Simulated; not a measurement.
# Al on the B site in BN: how the atoms around it move

Al on the B site in BN, a crystal with space group F4̄3m: neutral, in a supercell of 128 atoms. The atoms were relaxed with PBE.

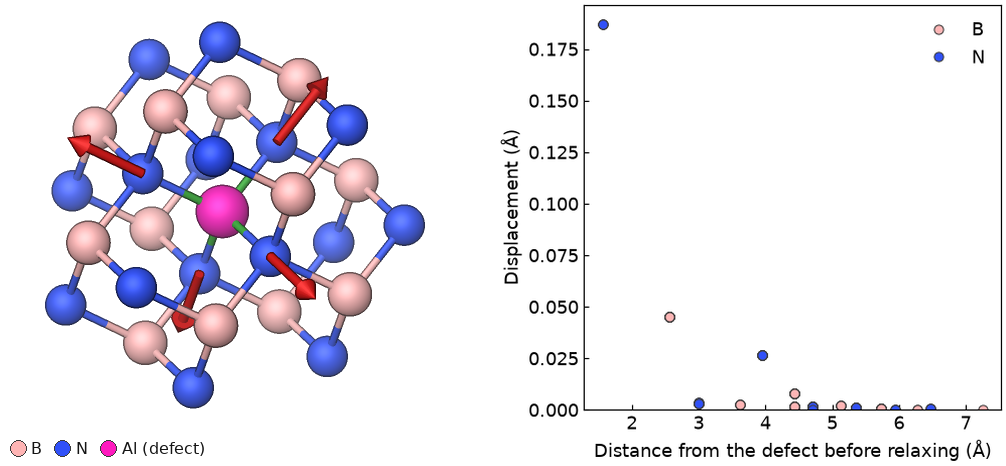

Left: the surroundings of the defect before relaxing, with arrows 8 times as long as the displacements. Right: how far each other atom moves.

The nearest neighbours of the Al atom are four N. Their distance from it grows from 1.57 to 1.76 Å on average. The largest displacement of another atom is 0.19 Å; beyond 5.1 Å, half the shortest distance between a defect and its periodic image, no atom moves by more than 0.01 Å.

Measured cost: 41 s on 4 threads of Arm Neoverse V1, shared host (relaxation of atoms, PBE, AlB63N64, 128 atoms, k-mesh 1×1×1, cutoff 420 eV).
